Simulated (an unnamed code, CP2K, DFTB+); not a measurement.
**Twisted fluorographene monolayer on bilayer, 38.21° (84 atoms): relaxation in CP2K**

Aim: move the atoms of twisted fluorographene monolayer on bilayer, 38.21° (84 atoms) with forces from CP2K.

Main program and level: CP2K 2026.2; the method is named at each step.

### Step 1. The starting structure

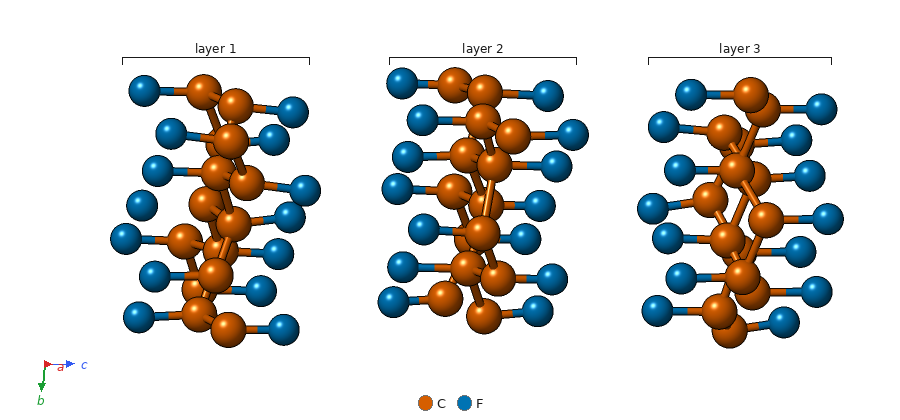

The starting structure, seen from the side, with the c axis across the page (carbon orange, fluorine blue).

The cell holds 84 atoms: 42 C and 42 F. Its edges and angles: a = 6.879 Å, b = 6.879 Å, c = 31.440 Å, α = 90.0°, β = 90.0°, γ = 120.0°. It derives from CF (fluorographene). Fluorographene (a = 2.6 Å) under fluorographene (a = 2.6 Å), monolayer on bilayer, commensurate cell of 7 unit cells a layer, twist 38.21 deg; facing planes 2.85, 2.87 Å apart; 16 Å of vacuum; layers as built, displaced by a Gaussian of 0.01 Å. Then every atom was moved at random, 0.05 Å r.m.s. a Cartesian component. Regions: layer 1, 28 atoms (14 C and 14 F); layer 2, 28 atoms (14 C and 14 F); layer 3, 28 atoms (14 C and 14 F). Vacuum lies along c.

### Step 2. Relaxation (PBE, SZV-MOLOPT-SR, 420/40 Ry, OT DIIS)

Method: Kohn-Sham DFT, PBE, GTH-PBE pseudopotentials, Gaussian and plane waves, SZV-MOLOPT-SR-GTH, orbital transformation.

Contents of input.inp:

```
&GLOBAL
  PROJECT cell
  RUN_TYPE GEO_OPT
  PRINT_LEVEL LOW
&END GLOBAL
&MOTION
  &GEO_OPT
    OPTIMIZER LBFGS
    MAX_ITER 50
    MAX_FORCE 1.0E-03
    RMS_FORCE 6.7E-04
    MAX_DR 6.0E-3
    RMS_DR 3.0E-3
  &END GEO_OPT
  &PRINT
    &TRAJECTORY
    &END TRAJECTORY
    &FORCES ON
    &END FORCES
    &RESTART OFF
    &END RESTART
    &RESTART_HISTORY OFF
    &END RESTART_HISTORY
  &END PRINT
&END MOTION
&FORCE_EVAL
  METHOD QS
  &DFT
    BASIS_SET_FILE_NAME BASIS_MOLOPT
    POTENTIAL_FILE_NAME GTH_POTENTIALS
    &MGRID
      CUTOFF 420
      REL_CUTOFF 40
    &END MGRID
    &QS
      EPS_DEFAULT 1.0E-10
    &END QS
    &SCF
      SCF_GUESS ATOMIC
      EPS_SCF 1.0E-05
      MAX_SCF 30
      &OT
        MINIMIZER DIIS
        PRECONDITIONER FULL_SINGLE_INVERSE
      &END OT
      &OUTER_SCF
        EPS_SCF 1.0E-05
        MAX_SCF 8
      &END OUTER_SCF
      &PRINT
        &RESTART OFF
        &END RESTART
        &PROGRAM_RUN_INFO
          &EACH
            GEO_OPT 20
          &END EACH
        &END PROGRAM_RUN_INFO
      &END PRINT
    &END SCF
    &XC
      &XC_FUNCTIONAL PBE
      &END XC_FUNCTIONAL
    &END XC
    &PRINT
      &MULLIKEN OFF
      &END MULLIKEN
    &END PRINT
  &END DFT
  &SUBSYS
    &CELL
      A 6.87900 0.00000 0.00000
      B -3.43950 5.95739 0.00000
      C 0.00000 0.00000 31.44000
    &END CELL
    &TOPOLOGY
      COORD_FILE_NAME structure.xyz
      COORD_FILE_FORMAT XYZ
    &END TOPOLOGY
    &KIND C
      BASIS_SET SZV-MOLOPT-SR-GTH-q4
      POTENTIAL GTH-PBE-q4
    &END KIND
    &KIND F
      BASIS_SET SZV-MOLOPT-SR-GTH-q7
      POTENTIAL GTH-PBE-q7
    &END KIND
  &END SUBSYS
&END FORCE_EVAL
```

Contents of structure.xyz:

```xyz
84

C 0.54691 1.44151 9.96522
C 1.43572 0.23055 9.38578
F 0.49133 1.34429 11.14705
F 1.50609 0.19481 7.99299
C -0.04065 3.91138 9.98251
C 0.96217 2.81785 9.51532
F -0.05538 3.98585 11.32343
F 1.02800 2.84763 8.00557
C 2.92547 0.53408 9.92215
C 0.45897 5.36618 9.41125
F 2.96626 0.67610 11.24703
F 0.44906 5.43076 8.01311
C 2.48604 3.25744 9.93535
C 3.47830 2.06650 9.44772
F 2.46137 3.10309 11.24514
F 3.43867 2.01467 8.03795
C 1.94325 5.70182 9.88631
C 3.01431 4.43432 9.44080
F 1.96413 5.70283 11.17189
F 2.94910 4.45756 8.03764
C 4.87649 2.27733 9.91083
C 5.98844 1.29943 9.38893
F 4.95439 2.45528 11.25646
F 5.90751 1.12303 8.00903
C -2.52373 4.83174 9.83475
C -1.45955 3.71175 9.34334
F -2.44786 4.87297 11.25080
F -1.45429 3.64902 7.97507
C 0.99952 2.85276 16.01868
C 1.97971 1.68916 15.43987
F 0.98903 2.87164 17.26590
F 1.88533 1.72371 14.07097
C 0.50822 5.41980 16.03723
C 1.55606 4.30296 15.51973
F 0.48125 5.30756 17.28634
F 1.36283 4.27377 14.03356
C 3.47482 1.89022 15.86965
C 4.42688 0.87556 15.46628
F 3.53818 1.92692 17.30112
F 4.45412 0.84255 14.06060
C 2.96574 4.51773 16.02057
C 3.92075 3.45922 15.52476
F 2.96918 4.53834 17.27848
F 3.90741 3.36831 14.16529
C 5.86074 1.19892 15.97183
C 0.03832 0.10092 15.42478
F 5.74128 1.16836 17.38066
F 0.02831 0.05606 14.19579
C -1.50922 3.66683 16.03251
C -0.50485 2.56108 15.47980
F -1.48191 3.67124 17.27031
F -0.44500 2.49698 14.15177
C 1.55128 0.25236 15.91116
C -1.03068 5.03650 15.34272
F 1.42485 0.33206 17.39387
F -0.99429 5.11156 14.13542
[... 24 atom lines left out ...]
C 4.41408 3.16320 22.06271
C 3.92106 4.47847 21.57947
F 4.46027 3.13990 23.48977
F 3.88681 4.51040 20.16059
```

Launch:

```bash
$ OMP_NUM_THREADS=1 mpirun -np 4 cp2k.psmp -i input.inp > output.txt
```

Numbers of over 12 decimals in the logs are rounded to 6 here.

Log:

```text
CP2K| version string:                                       CP2K version 2026.2
 CP2K| Input file name                                                 input.inp
 GLOBAL| Basis set file name                                        BASIS_MOLOPT
 GLOBAL| Potential file name                                      GTH_POTENTIALS
 GLOBAL| Run type                                                        GEO_OPT
 GLOBAL| Total number of message passing processes                             4
 GLOBAL| Number of threads for this process                                    1
 TOTAL NUMBERS AND MAXIMUM NUMBERS
  Total number of            - Atomic kinds:                                   2
                             - Atoms:                                         84
                             - Shell sets:                                    84
                             - Shells:                                       168
                             - Primitive Cartesian functions:                420
                             - Cartesian basis functions:                    336
                             - Spherical basis functions:                    336
  Maximum angular momentum of- Orbital basis functions:                        1
                             - Local part of the GTH pseudopotential:          2
                             - Non-local part of the GTH pseudopotential:      0
 SCF PARAMETERS         Density guess:                                    ATOMIC
                        max_scf:                                              30
                        eps_scf:                                        1.00E-05
                        Outer loop SCF in use
                        eps_scf                                         1.00E-05
                        max_scf                                                8
 ***                     STARTING GEOMETRY OPTIMIZATION                      ***
[... lines left out ...]
 OPT| RMS step size is converged                                             YES
[... lines left out ...]
 OPT| Maximum gradient is converged                                           NO
[... lines left out ...]
 OPT| RMS gradient is converged                                               NO
[... lines left out ...]
 OPT| Total energy [hartree]                                    -1253.9917816398
[... lines left out ...]
 OPT| Convergence limit for maximum step size                       0.0060000000
 OPT| Maximum step size is converged                                          NO
[... lines left out ...]
 OPT| Convergence limit for RMS step size                           0.0030000000
 OPT| RMS step size is converged                                             YES
[...]
OPT| Maximum gradient                                              0.0018313279
 OPT| Convergence limit for maximum gradient                        0.0010000000
 OPT| Maximum gradient is converged                                           NO
[...]
OPT| RMS gradient                                                  0.0003717229
 OPT| Convergence limit for RMS gradient                            0.0006700000
 OPT| RMS gradient is converged                                              YES
[...]
OPTIMIZATION STEP:     24
 ENERGY| Total FORCE_EVAL ( QS ) energy [hartree]          -1253.991839
 L-BFGS| At iterate   24    f= -1.25399D+03    |proj g|=  8.76935D-04
 OPT| **************************************************************************
 OPT| Step number                                                             24
 OPT| Optimization method                                                  LBFGS
 OPT| Total energy [hartree]                                    -1253.9918387708
 OPT| Effective energy change [hartree]                            -0.0000571311
 OPT| Decrease in energy                                                     YES
[...]
OPT| Maximum step size                                             0.0047847205
 OPT| Convergence limit for maximum step size                       0.0060000000
 OPT| Maximum step size is converged                                         YES
[...]
OPT| RMS step size                                                 0.0010146614
 OPT| Convergence limit for RMS step size                           0.0030000000
 OPT| RMS step size is converged                                             YES
 OPT|
 OPT| Maximum gradient                                              0.0008769352
 OPT| Convergence limit for maximum gradient                        0.0010000000
 OPT| Maximum gradient is converged                                          YES
 OPT|
 OPT| RMS gradient                                                  0.0001957713
 OPT| Convergence limit for RMS gradient                            0.0006700000
 OPT| RMS gradient is converged                                              YES
 OPT| **************************************************************************
 ***                    GEOMETRY OPTIMIZATION COMPLETED                      ***
 write_final_structure: Optimization converged, writing XYZ file gladly:
  cell-FINAL-1_24.xyz
 write_final_structure: Optimization converged, writing CIF file gladly:
  cell-FINAL-1_24.cif
 write_final_structure: Done!
                    Reevaluating energy at the minimum
 Extrapolation method: ASPC
 Number of electrons:                                                        462
 Number of occupied orbitals:                                                231
 Number of molecular orbitals:                                               231
 Number of orbital functions:                                                336
 Number of independent orbital functions:                                    336
 SCF WAVEFUNCTION OPTIMIZATION
  ----------------------------------- OT ---------------------------------------
  Minimizer      : DIIS                : direct inversion
                                         in the iterative subspace
                                         using   7 DIIS vectors
                                         safer DIIS on
  Preconditioner : FULL_SINGLE_INVERSE : inversion of
                                         H + eS - 2*(Sc)(c^T*H*c+const)(Sc)^T
  Precond_solver : DEFAULT
  stepsize       :    0.08000000                  energy_gap     :    0.08000000
  eps_taylor     :   0.10000E-15                  max_taylor     :             4
  ----------------------------------- OT ---------------------------------------
  Step     Update method    Convergence         Total energy    Change
[...]
4 OT DIIS     0.80E-01     0.00002405     -1253.9918361622 -1.04E-05
     5 OT DIIS     0.80E-01     0.00000936     -1253.9918383911 -2.23E-06
  *** SCF run converged in     5 steps ***
  Electronic density on regular grids:       -461.9999991276        0.0000008724
  Core density on regular grids:              461.9999999829       -0.0000000171
  Total charge density on r-space grids:        0.0000008553
  Total charge density g-space grids:           0.0000008553
  Overlap energy of the core charge distribution:               1.97971e-07
  Self energy of the core charge distribution:              -3261.192507
  Core Hamiltonian energy:                                    937.545562
  Hartree energy:                                            1337.988173
  Exchange-correlation energy:                               -268.333066
  Total energy:                                             -1253.991838
  outer SCF iter =    1 RMS gradient =   0.94E-05 energy =      -1253.9918383911
  outer SCF loop converged in   1 iterations or    5 steps
 ENERGY| Total FORCE_EVAL ( QS ) energy [hartree]          -1253.991838
```

Run time: 9.1 min. Hardware: 4 MPI ranks of Intel Xeon Platinum 8488C (Sapphire Rapids), shared host; peak memory 2.1 GiB; 36 min of CPU time.

Banners, paths, timers and routine set-up lines are dropped from the logs unmarked, and long logs keep their key lines alone; longer cuts are marked.

This basis is small, so path and final geometry are those of the cheap level.

Relaxation path (22 of 26):

| step | energy less that of the first step (eV) |
| --- | --- |
| 0 | 0.0000 |
| 1 | -22.1921 |
| 2 | -26.3527 |
| 4 | -28.9346 |
| 5 | -29.0784 |
| 6 | -29.1596 |
| 7 | -29.2205 |
| 8 | -29.2268 |
| 10 | -29.3033 |
| 11 | -29.3264 |
| 12 | -29.3632 |
| 13 | -29.3860 |
| 14 | -29.3980 |
| 15 | -29.4095 |
| 17 | -29.4334 |
| 18 | -29.4432 |
| 19 | -29.4530 |
| 20 | -29.4641 |
| 21 | -29.4732 |
| 23 | -29.4858 |
| 24 | -29.4874 |
| 25 | -29.4873 |

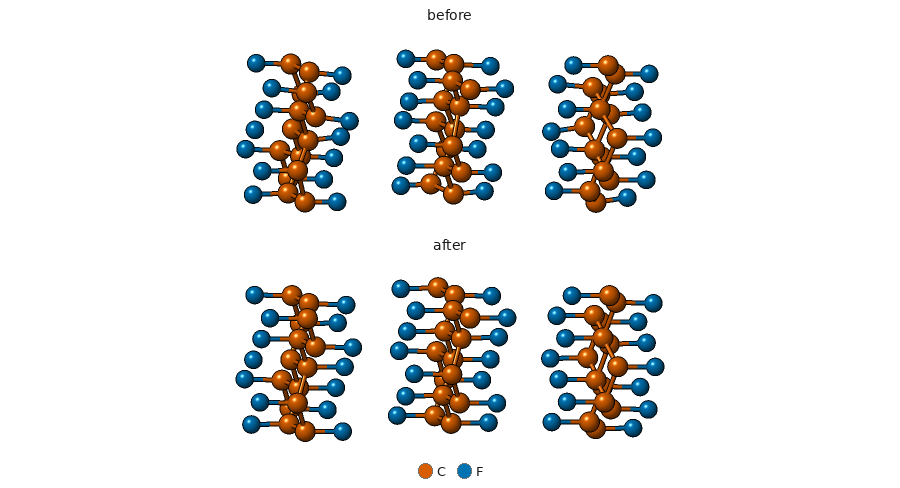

Before and after, at one scale.

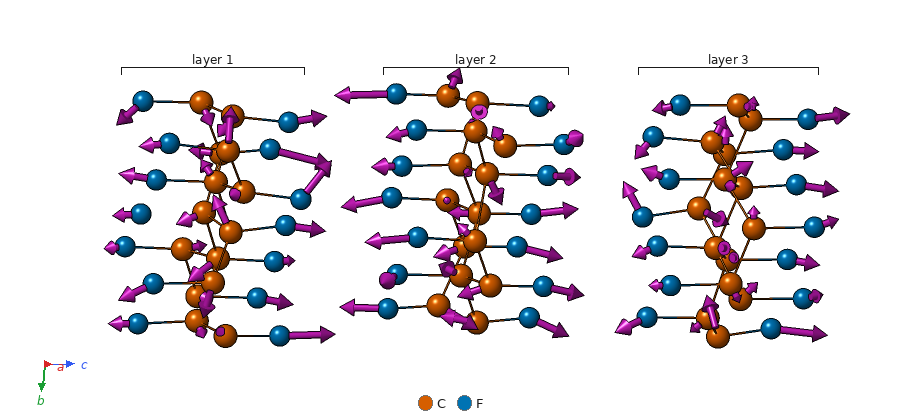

Displacements in the relaxation, exaggerated, the mean shift taken out; the longest in the cell stands for 0.23 Å.

The atoms that moved most (Å, the mean shift of all atoms taken out):

| atom | dx | dy | dz | length |
| --- | --- | --- | --- | --- |
| F3 | 0.001 | 0.058 | 0.224 | 0.232 |
| F48 | -0.001 | 0.005 | -0.227 | 0.227 |
| F67 | 0.023 | 0.024 | 0.201 | 0.204 |
| F19 | 0.016 | -0.006 | 0.198 | 0.199 |
| F44 | 0.024 | 0.017 | -0.194 | 0.196 |
| F52 | -0.022 | 0.033 | -0.177 | 0.181 |
| F23 | -0.029 | -0.136 | 0.113 | 0.179 |
| C22 | -0.084 | -0.151 | 0.022 | 0.174 |

### Step 3. Local order at the end (PBE, SZV-MOLOPT-SR, 420/40 Ry, OT DIIS)

Normalised to the volume that the atoms fill. Pair distribution functions g(r), in bins of 0.2 Å:

| r (Å) | total | C-C | C-F | F-F |
| --- | --- | --- | --- | --- |
| 1.40 | 0.86 | 0.00 | 1.73 | 0.00 |
| 1.60 | 2.74 | 8.30 | 1.33 | 0.00 |
| 1.80 | 0.00 | 0.00 | 0.00 | 0.00 |
| 2.00 | 0.00 | 0.00 | 0.00 | 0.00 |
| 2.20 | 0.00 | 0.00 | 0.00 | 0.00 |
| 2.40 | 1.67 | 0.00 | 3.33 | 0.00 |
| 2.60 | 3.08 | 6.08 | 0.05 | 6.12 |
| 2.80 | 0.06 | 0.00 | 0.00 | 0.24 |
| 3.00 | 3.03 | 2.25 | 4.56 | 0.76 |
| 3.20 | 0.06 | 0.00 | 0.00 | 0.23 |
| 3.40 | 0.04 | 0.00 | 0.00 | 0.15 |
| 3.60 | 0.80 | 0.00 | 1.60 | 0.02 |
| 3.80 | 0.43 | 0.00 | 0.00 | 1.73 |
| 4.00 | 0.78 | 2.58 | 0.00 | 0.54 |
| 4.20 | 0.07 | 0.00 | 0.13 | 0.04 |
| 4.40 | 1.64 | 0.52 | 2.46 | 1.12 |
| 4.60 | 1.10 | 1.50 | 0.32 | 2.26 |
| 4.80 | 1.23 | 0.00 | 2.16 | 0.59 |
| 5.00 | 0.28 | 0.00 | 0.48 | 0.17 |
| 5.20 | 1.18 | 1.52 | 0.19 | 2.83 |
| 5.40 | 1.34 | 1.40 | 1.84 | 0.30 |
| 5.60 | 0.21 | 0.01 | 0.38 | 0.06 |
| 5.80 | 0.89 | 0.26 | 1.56 | 0.16 |
| 6.00 | 0.57 | 0.67 | 0.57 | 0.44 |
| 6.20 | 0.46 | 0.56 | 0.37 | 0.52 |
| 6.40 | 0.64 | 0.42 | 0.46 | 1.24 |
| 6.60 | 0.53 | 1.30 | 0.20 | 0.43 |
| 6.80 | 1.86 | 2.60 | 1.34 | 2.16 |

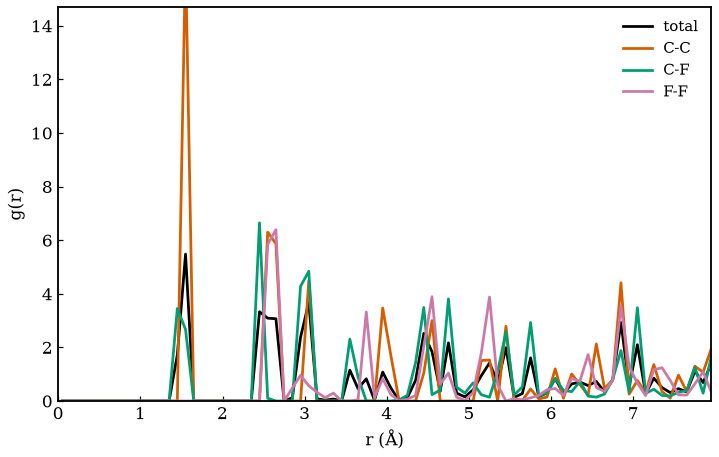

Pair distribution functions, with peaks cut at 14.

Bonds by pair of elements; cutoffs follow the first minimum of g(r), held within bounds set by covalent radii, and pairs that aren't listed don't count as bonded:

| pair A-B | cutoff (Å) | bonds | mean length (Å) | spread (Å) | shortest (Å) | B about A | A about B |
| --- | --- | --- | --- | --- | --- | --- | --- |
| C-C | 1.85 | 63 | 1.57 | 0.002 | 1.56 | 3 | 3 |
| C-F | 1.62 | 42 | 1.5 | 0.002 | 1.50 | 1 | 1 |

How many atoms have how many bonded neighbours:

| element | mean | 1 | 4 |
| --- | --- | --- | --- |
| C | 4 | 0 | 42 |
| F | 1 | 42 | 0 |

### Step 4. Results

- energy change in the relaxation (PBE, SZV-MOLOPT-SR, 420/40 Ry, OT DIIS): -351 meV/atom
- r.m.s. displacement (PBE, SZV-MOLOPT-SR, 420/40 Ry, OT DIIS): 0.1202 Å

In words: The relaxation (PBE, SZV-MOLOPT-SR, 420/40 Ry, OT DIIS): from the first step to the last the energy fell by 29.487 eV, and the largest move was 0.23 Å (F3 and 1 other atom alike). The cell is under 6 Å thick along two periodic directions, so every atom has periodic images of itself close by, which move with it and show among its neighbours and in g(r).

[Also dropped from logs without a mark: logging warnings of Python, and SIESTA's first energy breakdown and zero terms.]

[Logs are printed without paths, hosts, clocks, repeated set-up lines and the standing remarks that a program may print on its own settings, such as how far it seeks lower states.]

[Hosts, paths, dates, database ids (printed as entryN), source tags and the programs' standing remarks are cut or masked in the printed files.]
